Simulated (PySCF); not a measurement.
## Geometry relaxation, with input and output: BSi₃H₉O₅

System: BSi₃H₉O₅, SMILES OB(O)O[SiH](O[SiH3])O[SiH3].
Method: PBE0-D3(BJ)/def2-SVP geometry optimisation, gas phase (PySCF 2.14.0).

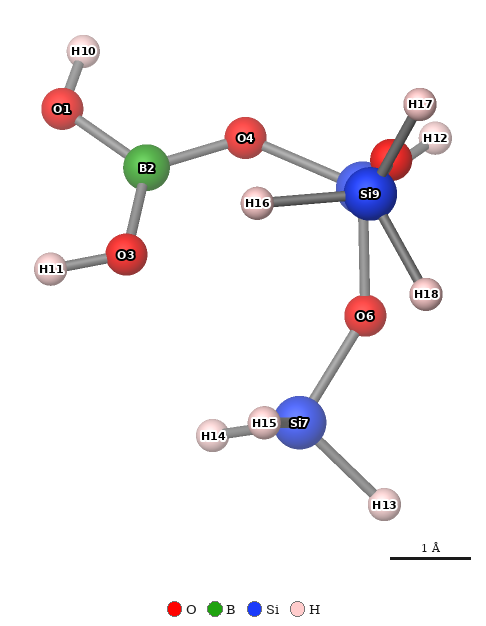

Figure 1. The structure as given in the input (ball-and-stick view, seen at a tilt; atoms are numbered from 1 in the order of the input).

## The input
```
{"job": {"xc": "PBE0", "basis": "def2-SVP", "d3": "d3bj", "grid": 2, "kind": "geom", "shake": 0.01}, "charge": 0, "multiplicity": 1}
O      3.336999    -0.440862     0.703064
B      2.001452    -0.183599     0.410747
O      1.192915     0.348003     1.371240
O      1.537588    -0.457853    -0.808188
Si     0.050673    -0.268146    -1.510337
O     -0.565996     1.199623    -1.199304
Si    -0.866994     2.213683     0.031462
O     -0.944039    -1.406315    -1.007254
Si    -1.934254    -1.864674     0.234511
H      3.816458    -0.793917    -0.012232
H      1.660288     0.529160     2.211055
H      0.294420    -0.402139    -2.908591
H     -1.891926     3.106338    -0.607407
H      0.334694     2.941396     0.370496
H     -1.438766     1.504571     1.186327
H     -1.234107    -1.784439     1.507111
H     -2.244903    -3.235769    -0.167782
H     -3.123274    -0.999422     0.220997
```

The first line tells a small driver script what to run in PySCF; the rest is the geometry in Å.

Launched with:
```bash
OMP_NUM_THREADS=1 python <driver script> task.json out
```

## Output
```
step   0  E = -1273.85360768  max force = 0.035944
step   1  E = -1273.86669029  max force = 0.011031
step   2  E = -1273.86711850  max force = 0.002693
step   3  E = -1273.86723632  max force = 0.003981
step   4  E = -1273.86739308  max force = 0.002845
step   5  E = -1273.86753990  max force = 0.001865
step   6  E = -1273.86789204  max force = 0.005958
step   7  E = -1273.86813125  max force = 0.005604
step   8  E = -1273.86836616  max force = 0.004564
step   9  E = -1273.86818719  max force = 0.002613
step  10  E = -1273.86845370  max force = 0.002204
step  11  E = -1273.86847333  max force = 0.001898
step  12  E = -1273.86853078  max force = 0.000782
step  13  E = -1273.86854245  max force = 0.000736
step  14  E = -1273.86855862  max force = 0.000581
step  15  E = -1273.86857193  max force = 0.000529
step  16  E = -1273.86857875  max force = 0.000555
step  17  E = -1273.86858342  max force = 0.000587
step  18  E = -1273.86858416  max force = 0.000452
step  19  E = -1273.86858447  max force = 0.000390
optimisation converged
```

## Trajectory as extended XYZ (Å, eV, eV/Å), 12 of the 20 frames kept, from step=0 to step=19
```
18
Properties=species:S:1:pos:R:3:forces:R:3 step=0 energy=-34663.32225
O     3.3370   -0.4409    0.7031   -1.8311   1.0011   1.6187
B     2.0015   -0.1836    0.4108    1.8483  -0.1898   0.9704
O     1.1929    0.3480    1.3712    0.2288   0.1746   0.6822
O     1.5376   -0.4578   -0.8082   -0.3346  -0.1544  -0.7663
Si    0.0507   -0.2681   -1.5103    0.9063   0.5718  -0.3054
O    -0.5660    1.1996   -1.1993    0.3671  -0.6449  -0.7582
Si   -0.8670    2.2137    0.0315   -1.1738   0.8442  -0.0480
O    -0.9440   -1.4063   -1.0072   -0.5332  -0.7643   0.3261
Si   -1.9343   -1.8647    0.2345   -0.0526  -0.1241  -0.7322
H     3.8165   -0.7939   -0.0122    0.7860  -0.6809  -1.4809
H     1.6603    0.5292    2.2111   -0.3379  -0.1804  -0.7375
H     0.2944   -0.4021   -2.9086    0.0702  -0.0919  -1.0488
H    -1.8919    3.1063   -0.6074    0.0582   0.1927   0.4509
H     0.3347    2.9414    0.3705    0.6653   0.5487   0.3573
H    -1.4388    1.5046    1.1863   -0.1664  -0.1017   0.3706
H    -1.2341   -1.7844    1.5071    0.2702   0.0042   0.6694
H    -2.2449   -3.2358   -0.1678   -0.3866  -0.5849   0.2745
H    -3.1233   -0.9994    0.2210   -0.3841   0.1800   0.1571
18
Properties=species:S:1:pos:R:3:forces:R:3 step=2 energy=-34663.68990
O     3.3081   -0.4352    0.7627    0.0012   0.0273   0.0755
B     2.0194   -0.2065    0.3945   -0.1385  -0.0061  -0.0491
O     1.1234    0.3015    1.2951    0.0974  -0.0164   0.0217
O     1.5853   -0.4729   -0.8713    0.0896  -0.0060  -0.0811
Si    0.0897   -0.2661   -1.5660    0.0092   0.0883   0.0431
O    -0.5147    1.2160   -1.2069    0.0429   0.0331   0.0472
Si   -0.8761    2.3004    0.0059   -0.0084  -0.0457  -0.0784
O    -0.9239   -1.4349   -1.0258   -0.0571  -0.0936   0.0299
Si   -1.8905   -1.9364    0.2310    0.0383   0.0322  -0.0378
H     3.8312   -0.7887    0.0367   -0.0270   0.0004  -0.0154
H     1.5212    0.4737    2.1543   -0.0103  -0.0043  -0.0001
H     0.2697   -0.3926   -3.0209   -0.0312  -0.0119   0.0033
H    -1.8293    3.2913   -0.5722    0.0004   0.0062  -0.0010
H     0.3502    3.0203    0.4528   -0.0027   0.0025   0.0135
H    -1.5339    1.6183    1.1578    0.0042   0.0023   0.0071
H    -1.1361   -1.8896    1.5174   -0.0048  -0.0082   0.0063
H    -2.3191   -3.3354   -0.0489   -0.0046  -0.0008   0.0039
H    -3.0933   -1.0576    0.3300    0.0012   0.0009   0.0114
18
Properties=species:S:1:pos:R:3:forces:R:3 step=3 energy=-34663.69311
O     3.2846   -0.4306    0.7750   -0.0713  -0.0074  -0.1238
B     1.9968   -0.2208    0.3796    0.1002  -0.0214   0.2047
O     1.0940    0.2461    1.2937   -0.0720   0.0399   0.0006
O     1.5870   -0.4675   -0.8976    0.1319   0.0372   0.0008
Si    0.0865   -0.2573   -1.5769   -0.1097  -0.0143  -0.1039
O    -0.5079    1.2269   -1.2162    0.0541  -0.0193   0.0144
Si   -0.8818    2.3122   -0.0129   -0.0005   0.0693   0.0169
O    -0.9214   -1.4287   -1.0245    0.0168   0.0007  -0.0351
Si   -1.8534   -1.9305    0.2545   -0.0105  -0.0202   0.0914
H     3.8252   -0.7591    0.0498    0.0169  -0.0049  -0.0018
H     1.4857    0.3935    2.1618   -0.0204  -0.0227  -0.0979
H     0.2358   -0.3854   -3.0393    0.0002  -0.0081   0.0884
H    -1.7946    3.3238   -0.6189   -0.0063   0.0114   0.0064
H     0.3456    3.0087    0.4760   -0.0364  -0.0313  -0.0087
H    -1.5881    1.6460    1.1204    0.0206  -0.0092  -0.0096
H    -1.0560   -1.9258    1.5184   -0.0247  -0.0089  -0.0363
H    -2.3223   -3.3158   -0.0322   -0.0016   0.0096  -0.0047
H    -3.0343   -1.0303    0.4153    0.0124  -0.0002  -0.0020
18
Properties=species:S:1:pos:R:3:forces:R:3 step=5 energy=-34663.70137
O     3.2403   -0.4276    0.7884   -0.0564   0.0127   0.0165
B     1.9609   -0.2277    0.3691    0.0847  -0.0343  -0.0306
O     1.0109    0.2120    1.2479    0.0035   0.0051   0.0395
O     1.5977   -0.4561   -0.9264    0.0069   0.0128  -0.0390
Si    0.0830   -0.2513   -1.5853   -0.0959  -0.0495  -0.0117
O    -0.4912    1.2406   -1.2259    0.0037  -0.0138  -0.0292
Si   -0.8717    2.3395   -0.0384   -0.0105   0.0125   0.0335
O    -0.9203   -1.4215   -1.0148    0.0611   0.0661  -0.0066
Si   -1.7939   -1.9447    0.2978   -0.0311  -0.0137   0.0188
H     3.7986   -0.7372    0.0679   -0.0022   0.0041   0.0103
H     1.3598    0.3437    2.1345   -0.0006   0.0064   0.0218
H     0.2040   -0.3918   -3.0442    0.0218  -0.0097  -0.0082
H    -1.7471    3.3729   -0.6633   -0.0007  -0.0039  -0.0007
H     0.3563    3.0053    0.4833    0.0049   0.0038  -0.0076
H    -1.6126    1.6876    1.0802   -0.0037   0.0026  -0.0016
H    -0.9204   -2.0850    1.4985    0.0107  -0.0110  -0.0032
H    -2.3792   -3.2719   -0.0434   -0.0042   0.0038  -0.0048
H    -2.8936   -0.9813    0.6004    0.0083   0.0059   0.0029
18
Properties=species:S:1:pos:R:3:forces:R:3 step=7 energy=-34663.71746
O     3.1236   -0.4349    0.8438    0.0920  -0.0005   0.1191
B     1.8712   -0.2591    0.3551   -0.0560  -0.0341  -0.2882
O     0.8371    0.0690    1.1923    0.0386  -0.0171  -0.0188
O     1.6022   -0.4047   -0.9793   -0.2126   0.0298   0.1119
Si    0.0600   -0.2248   -1.6106    0.1042  -0.0644   0.1429
O    -0.4843    1.2833   -1.2786   -0.0745   0.0387  -0.0593
Si   -0.8874    2.4207   -0.1357   -0.0088  -0.0850  -0.0046
O    -0.9296   -1.3760   -0.9828    0.0246   0.0417   0.0174
Si   -1.6241   -1.9708    0.4082   -0.0073   0.1005  -0.0859
H     3.7441   -0.6664    0.1449   -0.0180   0.0079   0.0133
H     1.1095    0.1320    2.1111    0.0187   0.0173   0.1030
H     0.1480   -0.4118   -3.0619    0.0194  -0.0033  -0.1069
H    -1.6909    3.4769   -0.8164    0.0049  -0.0112  -0.0041
H     0.3378    3.0439    0.4364    0.0593   0.0243   0.0144
H    -1.6972    1.8145    0.9589   -0.0223   0.0074   0.0065
H    -0.6013   -2.5804    1.3017    0.0557  -0.0366   0.0204
H    -2.5981   -3.0222    0.0016   -0.0123  -0.0055   0.0017
H    -2.3394   -0.8838    1.1374   -0.0056  -0.0099   0.0171
18
Properties=species:S:1:pos:R:3:forces:R:3 step=9 energy=-34663.71898
O     3.0805   -0.4379    0.8657    0.0080   0.0048  -0.0134
B     1.8287   -0.2784    0.3612    0.0011  -0.0035   0.0087
O     0.7889   -0.0024    1.2127    0.0567   0.0006  -0.0131
O     1.5622   -0.3894   -0.9729   -0.0467   0.0015   0.0453
Si    0.0330   -0.2124   -1.6283    0.1344  -0.0018   0.0037
O    -0.4998    1.3079   -1.3353   -0.0667   0.0209  -0.0550
Si   -0.9066    2.4403   -0.1897    0.0356  -0.0019   0.0190
O    -0.9698   -1.3312   -0.9758   -0.0498  -0.0086  -0.0029
Si   -1.5484   -1.9609    0.4512   -0.0275  -0.0059   0.0223
H     3.7205   -0.6295    0.1731    0.0045  -0.0033  -0.0107
H     1.0654    0.0486    2.1333   -0.0065   0.0043  -0.0170
H     0.1418   -0.4296   -3.0799   -0.0072   0.0055   0.0140
H    -1.6530    3.5280   -0.8837    0.0022   0.0057  -0.0005
H     0.3251    3.0156    0.4277   -0.0110  -0.0055   0.0041
H    -1.7736    1.8496    0.8697   -0.0032  -0.0062   0.0013
H    -0.5285   -2.8558    1.0752    0.0107   0.0232   0.0022
H    -2.7528   -2.7730    0.1150    0.0020  -0.0074  -0.0034
H    -1.9322   -0.8838    1.4070   -0.0366  -0.0224  -0.0047
18
Properties=species:S:1:pos:R:3:forces:R:3 step=10 energy=-34663.72623
O     3.1017   -0.4339    0.8580   -0.0003   0.0091  -0.0126
B     1.8456   -0.2718    0.3644   -0.0034  -0.0201   0.0172
O     0.8164    0.0226    1.2218    0.0235   0.0054  -0.0061
O     1.5661   -0.3994   -0.9653   -0.0259   0.0109   0.0259
Si    0.0408   -0.2189   -1.6253    0.1133   0.0000   0.0038
O    -0.4993    1.2978   -1.3254   -0.0533   0.0156  -0.0473
Si   -0.9026    2.4253   -0.1733    0.0257   0.0012   0.0173
O    -0.9632   -1.3441   -0.9848   -0.0583  -0.0036  -0.0041
Si   -1.5819   -1.9564    0.4326    0.0106  -0.0230   0.0203
H     3.7328   -0.6391    0.1611    0.0035  -0.0025  -0.0099
H     1.1027    0.0859    2.1386   -0.0069   0.0008  -0.0195
H     0.1560   -0.4261   -3.0780   -0.0069   0.0020   0.0171
H    -1.6697    3.5045   -0.8582    0.0032   0.0065  -0.0002
H     0.3298    3.0152    0.4285   -0.0087  -0.0072   0.0030
H    -1.7512    1.8254    0.8960    0.0018  -0.0017  -0.0001
H    -0.5467   -2.7622    1.1461   -0.0039   0.0135  -0.0006
H    -2.7174   -2.8509    0.0675    0.0005   0.0000  -0.0014
H    -2.0784   -0.8681    1.3219   -0.0144  -0.0068  -0.0026
18
Properties=species:S:1:pos:R:3:forces:R:3 step=12 energy=-34663.72833
O     3.1248   -0.4222    0.8451    0.0022  -0.0059   0.0027
B     1.8607   -0.2659    0.3706   -0.0047   0.0219   0.0111
O     0.8445    0.0480    1.2350   -0.0015  -0.0113  -0.0089
O     1.5642   -0.4092   -0.9533   -0.0091  -0.0064  -0.0089
Si    0.0443   -0.2260   -1.6196    0.0402  -0.0133   0.0098
O    -0.5001    1.2913   -1.3256   -0.0369   0.0009  -0.0240
Si   -0.8929    2.4131   -0.1632    0.0168   0.0036   0.0129
O    -0.9675   -1.3515   -0.9879   -0.0315   0.0220   0.0104
Si   -1.6173   -1.9576    0.4187    0.0179  -0.0124  -0.0104
H     3.7427   -0.6386    0.1396   -0.0012  -0.0007  -0.0007
H     1.1418    0.1281    2.1465    0.0001   0.0005   0.0007
H     0.1653   -0.4334   -3.0707    0.0004  -0.0016  -0.0015
H    -1.6637    3.4978   -0.8359    0.0045  -0.0008  -0.0010
H     0.3433    2.9986    0.4333    0.0013  -0.0006   0.0030
H    -1.7338    1.8078    0.9089   -0.0006  -0.0004  -0.0006
H    -0.5810   -2.7025    1.1925    0.0004   0.0024   0.0032
H    -2.7029   -2.9032    0.0319    0.0007  -0.0014   0.0014
H    -2.1910   -0.8689    1.2602    0.0008   0.0036   0.0008
18
Properties=species:S:1:pos:R:3:forces:R:3 step=14 energy=-34663.72909
O     3.1042   -0.4113    0.8474   -0.0027  -0.0020  -0.0102
B     1.8410   -0.2667    0.3672    0.0032  -0.0023   0.0056
O     0.8171    0.0314    1.2279   -0.0034   0.0018   0.0032
O     1.5497   -0.4098   -0.9580    0.0282  -0.0009   0.0014
Si    0.0316   -0.2263   -1.6269   -0.0002  -0.0073   0.0080
O    -0.5058    1.2969   -1.3450   -0.0299  -0.0104  -0.0094
Si   -0.8712    2.4152   -0.1692    0.0179   0.0056   0.0066
O    -0.9850   -1.3412   -0.9841   -0.0182   0.0254  -0.0099
Si   -1.6057   -1.9575    0.4307    0.0055  -0.0092   0.0082
H     3.7276   -0.6179    0.1437    0.0015  -0.0005   0.0008
H     1.1080    0.1149    2.1412    0.0010  -0.0001  -0.0025
H     0.1494   -0.4454   -3.0767    0.0039  -0.0006   0.0017
H    -1.6153    3.5246   -0.8308    0.0009   0.0023  -0.0011
H     0.3786    2.9651    0.4336   -0.0025  -0.0001   0.0000
H    -1.7256    1.8180    0.8968   -0.0029   0.0005  -0.0015
H    -0.5601   -2.7268    1.1675    0.0000   0.0029   0.0012
H    -2.7130   -2.8838    0.0591    0.0016  -0.0028   0.0000
H    -2.1440   -0.8740    1.3019   -0.0039  -0.0022  -0.0021
18
Properties=species:S:1:pos:R:3:forces:R:3 step=16 energy=-34663.72964
O     3.0948   -0.4098    0.8387   -0.0003  -0.0012   0.0011
B     1.8295   -0.2679    0.3634    0.0012  -0.0057  -0.0133
O     0.8070    0.0286    1.2261   -0.0022   0.0043   0.0051
O     1.5344   -0.4118   -0.9610    0.0089   0.0061   0.0059
Si    0.0147   -0.2259   -1.6270   -0.0111  -0.0008  -0.0114
O    -0.5197    1.3015   -1.3561   -0.0068  -0.0202   0.0286
Si   -0.8447    2.4226   -0.1696    0.0044   0.0051  -0.0152
O    -1.0066   -1.3329   -0.9779   -0.0015   0.0179  -0.0042
Si   -1.6099   -1.9640    0.4379    0.0009  -0.0026   0.0027
H     3.7161   -0.6148    0.1328   -0.0006   0.0000   0.0002
H     1.0993    0.1168    2.1385    0.0024  -0.0010   0.0013
H     0.1296   -0.4537   -3.0756    0.0040  -0.0006  -0.0012
H    -1.5630    3.5549   -0.8209   -0.0008   0.0009   0.0013
H     0.4228    2.9371    0.4272    0.0011  -0.0008  -0.0006
H    -1.7077    1.8421    0.8988   -0.0012   0.0001  -0.0002
H    -0.5478   -2.7118    1.1729    0.0017  -0.0003   0.0000
H    -2.6982   -2.9131    0.0676    0.0010  -0.0010   0.0005
H    -2.1693   -0.8922    1.3103   -0.0011   0.0000  -0.0004
18
Properties=species:S:1:pos:R:3:forces:R:3 step=17 energy=-34663.72976
O     3.0915   -0.4202    0.8334    0.0029   0.0001   0.0044
B     1.8265   -0.2697    0.3603   -0.0019  -0.0034  -0.0097
O     0.8073    0.0321    1.2254    0.0013   0.0026  -0.0012
O     1.5286   -0.4099   -0.9640   -0.0143   0.0070   0.0060
Si    0.0064   -0.2234   -1.6255    0.0101   0.0069  -0.0151
O    -0.5287    1.3033   -1.3527   -0.0015  -0.0134   0.0302
Si   -0.8387    2.4309   -0.1684    0.0007   0.0018  -0.0185
O    -1.0137   -1.3300   -0.9751   -0.0029   0.0015   0.0025
Si   -1.6088   -1.9695    0.4404    0.0014  -0.0007  -0.0025
H     3.7108   -0.6284    0.1267   -0.0013  -0.0001  -0.0015
H     1.1024    0.1167    2.1373    0.0012  -0.0012   0.0010
H     0.1194   -0.4503   -3.0745    0.0005  -0.0005  -0.0010
H    -1.5528    3.5659   -0.8199   -0.0005  -0.0002   0.0018
H     0.4357    2.9391    0.4189    0.0017  -0.0013   0.0006
H    -1.7001    1.8602    0.9065    0.0003  -0.0003   0.0009
H    -0.5376   -2.7038    1.1758    0.0016  -0.0003   0.0000
H    -2.6845   -2.9327    0.0696   -0.0001   0.0004   0.0009
H    -2.1823   -0.9046    1.3122    0.0008   0.0011   0.0012
18
Properties=species:S:1:pos:R:3:forces:R:3 step=19 energy=-34663.72979
O     3.0878   -0.4371    0.8258    0.0007   0.0008  -0.0002
B     1.8235   -0.2718    0.3555    0.0005   0.0029   0.0055
O     0.8099    0.0381    1.2245    0.0035  -0.0010  -0.0039
O     1.5215   -0.4051   -0.9683   -0.0160   0.0003  -0.0009
Si   -0.0032   -0.2185   -1.6245    0.0200   0.0088  -0.0043
O    -0.5402    1.3049   -1.3422   -0.0047  -0.0007   0.0063
Si   -0.8393    2.4423   -0.1657    0.0014   0.0013  -0.0040
O    -1.0191   -1.3283   -0.9738   -0.0058  -0.0134  -0.0007
Si   -1.6010   -1.9773    0.4427    0.0020   0.0022  -0.0004
H     3.7033   -0.6509    0.1174    0.0000  -0.0002  -0.0021
H     1.1088    0.1140    2.1359   -0.0008  -0.0007  -0.0014
H     0.1062   -0.4400   -3.0747   -0.0023   0.0004   0.0010
H    -1.5567    3.5736   -0.8202    0.0001  -0.0001   0.0010
H     0.4409    2.9523    0.4076   -0.0002  -0.0009   0.0013
H    -1.6935    1.8819    0.9203    0.0010  -0.0005   0.0009
H    -0.5191   -2.7046    1.1697    0.0000  -0.0001   0.0002
H    -2.6706   -2.9486    0.0755   -0.0005   0.0007   0.0002
H    -2.1779   -0.9193    1.3207    0.0010   0.0002   0.0016
```

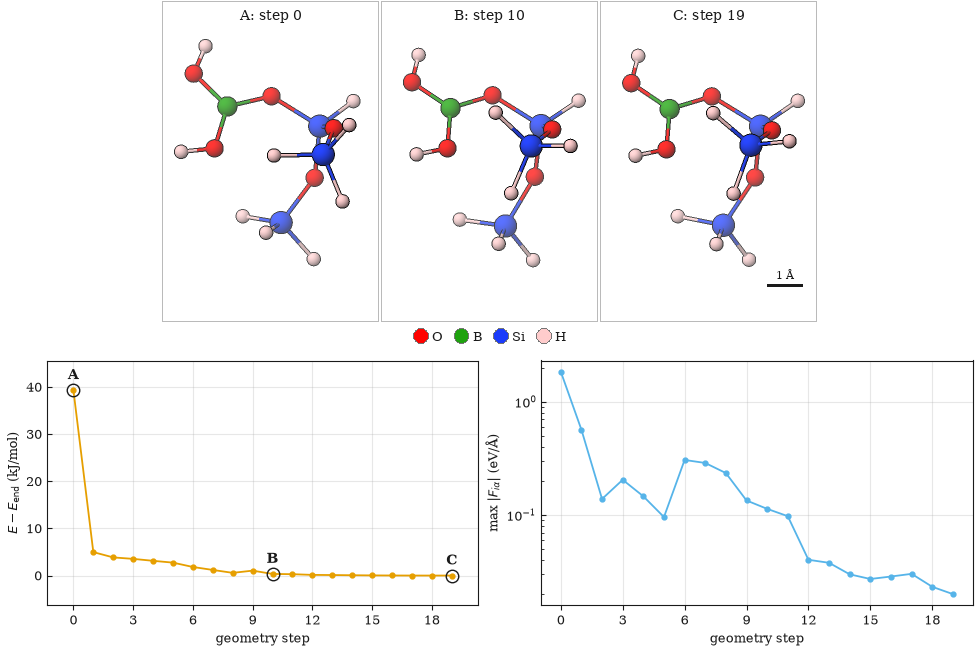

Figure 2. Frames of the relaxation (ball-and-stick view, seen at a tilt) above the curves, on which the letters mark them (steps are counted from 0).

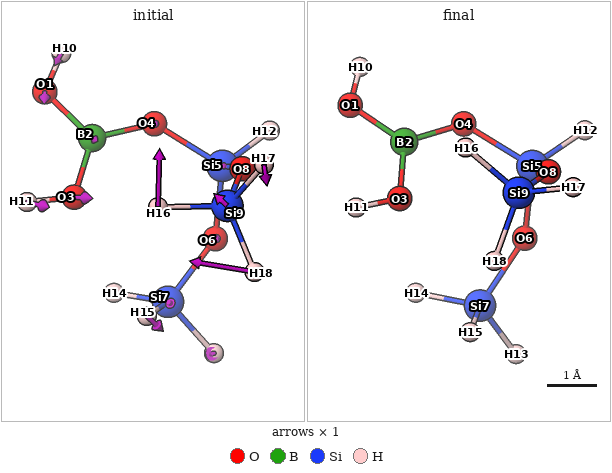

Figure 3. Before (left) and after (right) the relaxation, at one scale (ball-and-stick view, seen at a tilt). The pink arrows give the displacements, at true length. The energy falls by 39.3 kJ/mol in 19 geometry steps. Largest force component: 1.8 eV/Å at the start, 0.02 eV/Å at the end. H18 moves most after the best rigid fit: 1.38 Å. Largest moves by element: H 1.38 Å, O 0.53 Å, Si 0.40 Å, B 0.20 Å. Among the contacts that change: Si7–H14 1.445 → 1.492 Å, Si5–O8 1.593 → 1.639 Å, Si5–H12 1.426 → 1.471 Å, O6–Si7 1.623 → 1.664 Å. Among the angles that change: B2–O4–Si5 132.6° → 124.9°, O8–Si9–H17 100.4° → 107.2°, H16–Si9–H17 113.2° → 108.8°. (Atoms are counted from 1 in the order of the input.)

## Key numbers

| quantity | value |
| --- | --- |
| outcome | converged |
| total energy | −1273.868584 hartree |
| dipole moment | 1.92 D |
| point group | Cs |
| hardware | 1 CPU thread, shared host |
| wall time | 9.3 min |
| peak memory | 1.1 GiB |

Hardware: one thread of Arm Neoverse V1. The machine was shared with other jobs.
